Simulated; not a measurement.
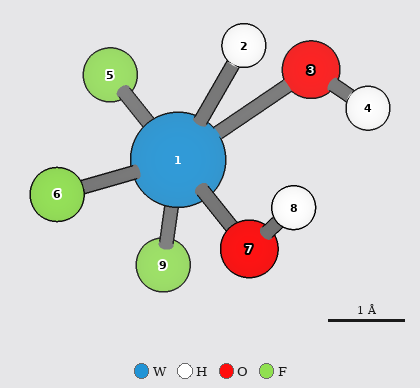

Fig. 1: The structure as given in the input (ball-and-stick view, seen at a tilt; atoms are numbered from 1 in the order of the input). Sticks mark near contacts.

# WH$_{3}$O$_{2}$F$_{3}$: geometry relaxation (part 1 of 2)

The run: geometry relaxation of WH$_{3}$O$_{2}$F$_{3}$. Method and program: RKS PBE0-D4/def2-SVP.

The input holds or restrains some coordinates. It belongs to a series of runs on one base structure; here: pulled along the bonds that form and break, towards end B. Figures and captions count atoms from 1; the log counts them from 0 in places.

**Output**
```
The last accepted step is kept in [file] (removed where the run ends without a failure and the disk answers)
Engine: dft, aarch64-unknown-linux-gnu
Functional definition: PBE0
  parameter a = 0.25
  parameter kappa = 0.804
  parameter beta = 0.06672455060314922
  exchange = (1 - a)*pbe_x(kappa = kappa, mu = beta*pi^2/3) + a*exact_x
  correlation = pbe_c(beta = beta)
1211 factors; integrals over basis functions are off by at most 2.5e-4 eV
mean field evaluation 1: about -14080.1494 eV, gradient 9.5e1 eV
mean field evaluation 2: about -13805.7392 eV, gradient 3.3e2 eV
mean field evaluation 4: about -14093.4371 eV, gradient 4.7e1 eV
mean field evaluation 8: about -14097.8030 eV, gradient 1.5e0 eV
mean field evaluation 16: about -14097.9114 eV, gradient 6.6e-2 eV
mean field evaluation 32: about -14096.2942 eV, gradient 1.7e1 eV
mean field -14097.91549083 eV, -518.0888383778 hartree, gradient 7.6e-6 eV, S^2 0.000000; 4 other end points of the search recorded, 0 dependent functions left out
the calculation of the forces begins
reference -14097.91554264 eV, -518.0888402815 hartree; 30, 30 occupied and 87, 87 virtual orbitals, 1211 factors
relax step   1: F+E_penalty+E_count = -14098.06933386 eV  Δ(F+E_penalty+E_count) = +0.000e0 eV  max|allowed force component| = 3.313e0 eV/Å  E_restraint = 32.05352235 eV  max|allowed force component, restraints' pulls added| = 3.856e1 eV/Å  Δτ_max = 0.0000 Å  (139 SCF iters, accepted)
  distance H 1 - O 2 = 1.3799 Å
  distance W 0 - H 1 = 1.9200 Å
  distance W 0 - O 2 = 2.1400 Å
these checks for a lower state are left out or cut short: starts, cluster_reference, orbital_swaps, neighbouring_geometries, increment
1211 factors; integrals over basis functions are off by at most 3.1e-4 eV
mean field evaluation 64: about -14096.8579 eV, gradient 3.9e-2 eV
mean field -14096.85802297 eV, -518.0499771506 hartree, gradient 1.7e-6 eV, S^2 0.000000; 0 other end points of the search recorded, 0 dependent functions left out
[... from here on the field's lines of each further geometry are left out, up to the last ...]
relax step   2: F+E_penalty+E_count = -14097.01574139 eV  Δ(F+E_penalty+E_count) = +1.054e0 eV  max|allowed force component| = 6.577e0 eV/Å  E_restraint = 16.43237932 eV  max|allowed force component, restraints' pulls added| = 2.739e1 eV/Å  Δτ_max = 0.1950 Å  (176 SCF iters, accepted)
relax step   3: F+E_penalty+E_count = -14097.29911830 eV  Δ(F+E_penalty+E_count) = -2.834e-1 eV  max|allowed force component| = 9.306e0 eV/Å  E_restraint = 5.96321774 eV  max|allowed force component, restraints' pulls added| = 1.560e1 eV/Å  Δτ_max = 0.1947 Å  (72 SCF iters, accepted)
relax step   4: F+E_penalty+E_count = -14099.45586228 eV  Δ(F+E_penalty+E_count) = -2.157e0 eV  max|allowed force component| = 3.907e0 eV/Å  E_restraint = 0.97384654 eV  max|allowed force component, restraints' pulls added| = 8.864e0 eV/Å  Δτ_max = 0.1961 Å  (56 SCF iters, accepted)
relax step   5: F+E_penalty+E_count = -14100.63621050 eV  Δ(F+E_penalty+E_count) = -1.180e0 eV  max|allowed force component| = 1.953e0 eV/Å  E_restraint = 0.08200776 eV  max|allowed force component, restraints' pulls added| = 2.265e0 eV/Å  Δτ_max = 0.1943 Å  (44 SCF iters, accepted)
relax step   6: F+E_penalty+E_count = -14100.93428853 eV  Δ(F+E_penalty+E_count) = -2.981e-1 eV  max|allowed force component| = 1.005e0 eV/Å  E_restraint = 0.09344324 eV  max|allowed force component, restraints' pulls added| = 2.700e0 eV/Å  Δτ_max = 0.2000 Å  (46 SCF iters, accepted)
relax step   7: F+E_penalty+E_count = -14101.04399714 eV  Δ(F+E_penalty+E_count) = -1.097e-1 eV  max|allowed force component| = 1.725e0 eV/Å  E_restraint = 0.02199313 eV  max|allowed force component, restraints' pulls added| = 1.725e0 eV/Å  Δτ_max = 0.1956 Å  (44 SCF iters, accepted)
relax step   8: F+E_penalty+E_count = -14101.11492829 eV  Δ(F+E_penalty+E_count) = -7.093e-2 eV  max|allowed force component| = 2.278e0 eV/Å  E_restraint = 0.02411114 eV  max|allowed force component, restraints' pulls added| = 2.337e0 eV/Å  Δτ_max = 0.1962 Å  (44 SCF iters, accepted)
relax step   9: F+E_penalty+E_count = -14101.25309182 eV  Δ(F+E_penalty+E_count) = -1.382e-1 eV  max|allowed force component| = 8.469e-1 eV/Å  E_restraint = 0.01024126 eV  max|allowed force component, restraints' pulls added| = 2.794e-1 eV/Å  Δτ_max = 0.2000 Å  (44 SCF iters, accepted)
relax step  10: F+E_penalty+E_count = -14101.28699524 eV  Δ(F+E_penalty+E_count) = -3.390e-2 eV  max|allowed force component| = 7.346e-1 eV/Å  E_restraint = 0.01431611 eV  max|allowed force component, restraints' pulls added| = 5.673e-1 eV/Å  Δτ_max = 0.1345 Å  (38 SCF iters, accepted)
relax step  11: F+E_penalty+E_count = -14101.29772563 eV  Δ(F+E_penalty+E_count) = -1.073e-2 eV  max|allowed force component| = 6.045e-1 eV/Å  E_restraint = 0.01514976 eV  max|allowed force component, restraints' pulls added| = 3.181e-1 eV/Å  Δτ_max = 0.1206 Å  (39 SCF iters, accepted)
relax step  12: F+E_penalty+E_count = -14101.29877427 eV  Δ(F+E_penalty+E_count) = -1.049e-3 eV  max|allowed force component| = 6.432e-1 eV/Å  E_restraint = 0.01299072 eV  max|allowed force component, restraints' pulls added| = 3.889e-1 eV/Å  Δτ_max = 0.1727 Å  (44 SCF iters, accepted)
relax step  13: F+E_penalty+E_count = -14101.30532112 eV  Δ(F+E_penalty+E_count) = -6.547e-3 eV  max|allowed force component| = 8.981e-1 eV/Å  E_restraint = 0.00767524 eV  max|allowed force component, restraints' pulls added| = 6.155e-1 eV/Å  Δτ_max = 0.0889 Å  (38 SCF iters, accepted)
relax step  14: F+E_penalty+E_count = -14101.30797803 eV  Δ(F+E_penalty+E_count) = -2.657e-3 eV  max|allowed force component| = 1.193e0 eV/Å  E_restraint = 0.00418453 eV  max|allowed force component, restraints' pulls added| = 1.047e0 eV/Å  Δτ_max = 0.1445 Å  (38 SCF iters, accepted)
relax step  15: F+E_penalty+E_count = -14101.29984253 eV  Δ(F+E_penalty+E_count) = +8.136e-3 eV  max|allowed force component| = 1.483e0 eV/Å  E_restraint = 0.00124552 eV  max|allowed force component, restraints' pulls added| = 1.470e0 eV/Å  Δτ_max = 0.1941 Å  (36 SCF iters, rejected (line search))
relax step  16: F+E_penalty+E_count = -14101.33578186 eV  Δ(F+E_penalty+E_count) = -2.780e-2 eV  max|allowed force component| = 9.320e-1 eV/Å  E_restraint = 0.00752661 eV  max|allowed force component, restraints' pulls added| = 6.994e-1 eV/Å  Δτ_max = 0.0947 Å  (38 SCF iters, accepted)
relax step  17: F+E_penalty+E_count = -14101.35953562 eV  Δ(F+E_penalty+E_count) = -2.375e-2 eV  max|allowed force component| = 5.974e-1 eV/Å  E_restraint = 0.01162556 eV  max|allowed force component, restraints' pulls added| = 3.297e-1 eV/Å  Δτ_max = 0.0980 Å  (37 SCF iters, accepted)
relax step  18: F+E_penalty+E_count = -14101.37219092 eV  Δ(F+E_penalty+E_count) = -1.266e-2 eV  max|allowed force component| = 9.619e-1 eV/Å  E_restraint = 0.00688968 eV  max|allowed force component, restraints' pulls added| = 6.369e-1 eV/Å  Δτ_max = 0.1438 Å  (39 SCF iters, accepted)
relax step  19: F+E_penalty+E_count = -14101.38265600 eV  Δ(F+E_penalty+E_count) = -1.047e-2 eV  max|allowed force component| = 7.886e-1 eV/Å  E_restraint = 0.00916063 eV  max|allowed force component, restraints' pulls added| = 2.695e-1 eV/Å  Δτ_max = 0.0907 Å  (40 SCF iters, accepted)
relax step  20: F+E_penalty+E_count = -14101.38389044 eV  Δ(F+E_penalty+E_count) = -1.234e-3 eV  max|allowed force component| = 7.786e-1 eV/Å  E_restraint = 0.00926195 eV  max|allowed force component, restraints' pulls added| = 2.481e-1 eV/Å  Δτ_max = 0.0081 Å  (41 SCF iters, accepted)
relax step  21: F+E_penalty+E_count = -14101.36285943 eV  Δ(F+E_penalty+E_count) = +2.103e-2 eV  max|allowed force component| = 7.474e-1 eV/Å  E_restraint = 0.01098673 eV  max|allowed force component, restraints' pulls added| = 6.350e-1 eV/Å  Δτ_max = 0.1995 Å  (44 SCF iters, rejected (line search))
the calculation of the forces begins
reference -14101.25555010 eV, -518.2115832919 hartree; 30, 30 occupied and 87, 87 virtual orbitals, 1211 factors
relax step  22: F+E_penalty+E_count = -14101.39528188 eV  Δ(F+E_penalty+E_count) = -1.139e-2 eV  max|allowed force component| = 7.141e-1 eV/Å  E_restraint = 0.01084936 eV  max|allowed force component, restraints' pulls added| = 9.085e-2 eV/Å  Δτ_max = 0.0995 Å  (38 SCF iters, accepted)
  distance H 1 - O 2 = 0.9836 Å
  distance W 0 - H 1 = 2.9248 Å
  distance W 0 - O 2 = 3.1377 Å
1211 factors; integrals over basis functions are off by at most 6.8e-4 eV
mean field evaluation 256: about -14101.2555 eV, gradient 7.8e-5 eV
```

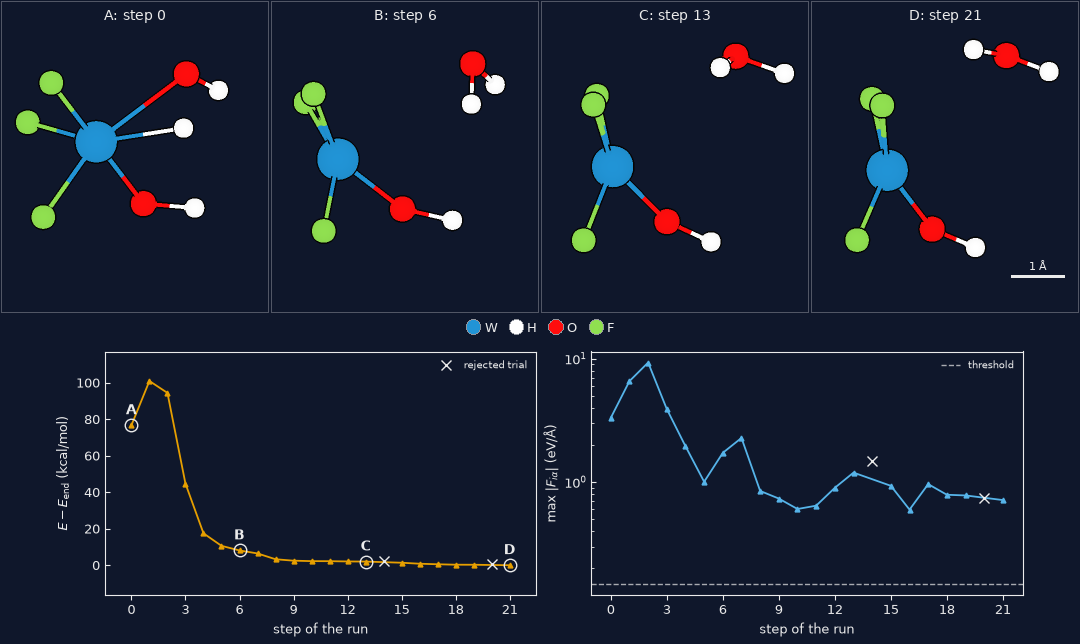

Fig. 2: Frames of the restrained relaxation (ball-and-stick view, seen at a tilt) above the curves, on which the letters mark them (the first geometry is step 0 here and step 1 in the log).

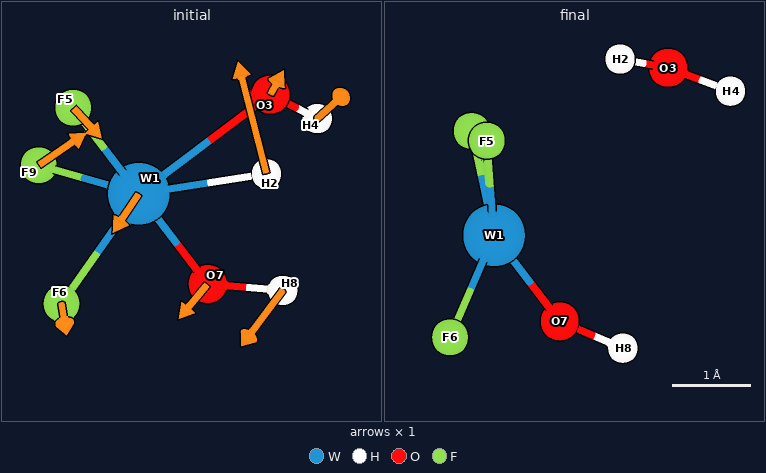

Fig. 3: Before (left) and after (right) the restrained relaxation, at one scale (ball-and-stick view, seen at a tilt). The orange arrows give the displacements, at true length. H2 moves most after the best rigid fit: 1.57 Å. By element the largest moves are H 1.57 Å, F 0.79 Å, W 0.67 Å, O 0.63 Å. Distances before and after: W1–H2 1.920 → 2.925 Å, W1–O3 2.140 → 3.138 Å, H2–O3 1.380 → 0.984 Å, W1–O7 1.940 → 1.823 Å. New bonds form: H2–O3 (1.38 → 0.98 Å). Bonds break: W1–H2 (1.92 → 2.92 Å), W1–O3 (2.14 → 3.14 Å). Among the angles that change: F6–W1–F9 90.0° → 152.9°, W1–O7–H8 109.5° → 149.5°, F5–W1–O7 180.0° → 154.9°. After 21 geometry steps the energy has fallen by 76.7 kcal/mol. Largest force component: 3.3 eV/Å at the start, 0.71 eV/Å at the end. The line search rejected the trial steps at points 14, 20 (counted from 0) and went back. (Atoms are counted from 1 in the order of the input.)

```
mean field -14101.25550086 eV, -518.2115814823 hartree, gradient 2.4e-5 eV, S^2 0.000000; 1 other end points of the search recorded, 0 dependent functions left out
the calculation of the forces begins
reference -14101.25555010 eV, -518.2115832919 hartree; 30, 30 occupied and 87, 87 virtual orbitals, 1211 factors
Total energy: -14101.39533112 eV, -518.2167201498 hartree
Atom 0 at    -0.546104    -0.223901    -0.267231 Å, force    -0.030654    -0.138456    -0.004556 eV/Å
Atom 1 at     1.857256     0.820930     1.031547 Å, force     0.528200    -0.703968    -0.021711 eV/Å
Atom 2 at     2.333115    -0.037435     0.965745 Å, force    -0.473093     0.714143     0.103367 eV/Å
Atom 3 at     2.373190    -0.337456     1.881900 Å, force    -0.019451     0.037869    -0.051393 eV/Å
Atom 4 at    -0.071390     1.440310     0.423416 Å, force     0.019206     0.016895     0.002083 eV/Å
Atom 5 at    -2.261575     0.022061     0.360791 Å, force     0.012373    -0.010362    -0.008304 eV/Å
Atom 6 at    -0.615025    -2.045339    -0.282674 Å, force    -0.027697     0.069578    -0.027549 eV/Å
Atom 7 at    -0.349693    -2.887193     0.098153 Å, force     0.013860     0.003318     0.005841 eV/Å
Atom 8 at     0.769026    -0.070977    -1.550648 Å, force    -0.022744     0.010984     0.002222 eV/Å
Dipole moment:     0.043992    -0.562291     0.507112 e Å
```

**Trajectory as extended XYZ (Å, eV, eV/Å), 22 frames, from step=1 to step=22**
```
9
Properties=species:S:1:pos:R:3:forces:R:3 step=1 energy=-14098.06933
W     0.0000    0.0000    0.0000    3.3134  -2.1142   2.1605
H     0.7888    0.0000    1.7505   -2.1705   0.3727   1.1055
O     1.9156    0.0000    0.9539   -1.2644  -1.7434  -2.2539
H     2.2528   -0.9519    0.9343   -0.3397   1.5444   0.0557
F     0.0000    1.8500    0.0000    0.6084  -0.0959   0.2833
F    -1.8500    0.0000    0.0000    0.2409  -0.0491   0.2238
O     0.0000   -1.9400    0.0000    1.5461   1.5166   2.0740
H     0.3816   -2.2771    0.8723   -0.9323   0.1261  -1.4383
F     0.0000    0.0000   -1.8500   -1.0018   0.4429  -2.2106
9
Properties=species:S:1:pos:R:3:forces:R:3 step=2 energy=-14097.01574
W    -0.1294   -0.0103   -0.1455    0.7770  -2.8251   6.5773
H     0.8943    0.0027    1.8532    1.5826   0.2355  -2.4939
O     1.9723   -0.0043    1.0432   -1.0810  -1.5317   0.1163
H     2.2544   -0.9495    0.9353    0.1791   0.8931   0.4511
F     0.0017    1.8470   -0.0010   -0.1887   0.3018  -0.5035
F    -1.8769   -0.0003   -0.0014   -4.0073   0.2500   0.5560
O     0.0059   -1.9324    0.0058    0.8080   1.2953   1.7631
H     0.3768   -2.2753    0.8667   -0.5274   0.0971  -1.1432
F    -0.0103    0.0035   -1.8954    2.4575   1.2841  -5.3232
9
Properties=species:S:1:pos:R:3:forces:R:3 step=3 energy=-14097.29912
W    -0.2931   -0.0344   -0.2481    5.2986  -0.4795   4.6678
H     1.0333    0.0045    1.8846    3.7629  -0.5091  -3.3433
O     2.0277   -0.0136    1.1581   -2.1863  -0.2433   1.9648
H     2.2586   -0.9465    0.9414   -0.3269   0.6219   0.7905
F    -0.0058    1.8465   -0.0098   -0.4820  -1.6065  -0.2141
F    -1.9437    0.0035    0.0052   -9.3056   0.3608   2.3787
O     0.0067   -1.9231    0.0176    0.1901   1.3417   0.9720
H     0.3753   -2.2749    0.8601   -0.4218   0.1545  -0.9947
F     0.0298    0.0191   -1.9482    3.4710   0.3594  -6.2217
9
Properties=species:S:1:pos:R:3:forces:R:3 step=4 energy=-14099.45586
W    -0.3661   -0.0274   -0.3605   -1.4556  -0.6724   3.1923
H     1.2048   -0.0078    1.9124    3.2880  -0.4650  -2.4457
O     2.0794   -0.0081    1.2889   -1.8195  -0.7963   1.6323
H     2.2464   -0.9326    0.9585   -0.5751   1.2468   0.9293
F    -0.0138    1.8011   -0.0108   -0.4459  -1.2753  -0.3037
F    -2.1322    0.0112    0.0584   -1.2587   0.0036   1.3785
O     0.0075   -1.8996    0.0235   -0.2830   1.8040   0.0346
H     0.3690   -2.2716    0.8460   -0.2493   0.1008  -0.5110
F     0.0938    0.0159   -2.0556    2.7990   0.0537  -3.9065
```

The PBE0-D4/def2-SVP relaxation behind this (9 atoms in its input) took 58 s of wall time on 4 threads of Arm Neoverse V2, with a peak memory of 0.29 GiB. The command was `dft run input.yaml --threads 4 --pin off --max-ram 5120MiB --backend cpu --events-out ev --progress --plain --runs-dir out`. The host was shared, so the time is rough. The program was a development build.
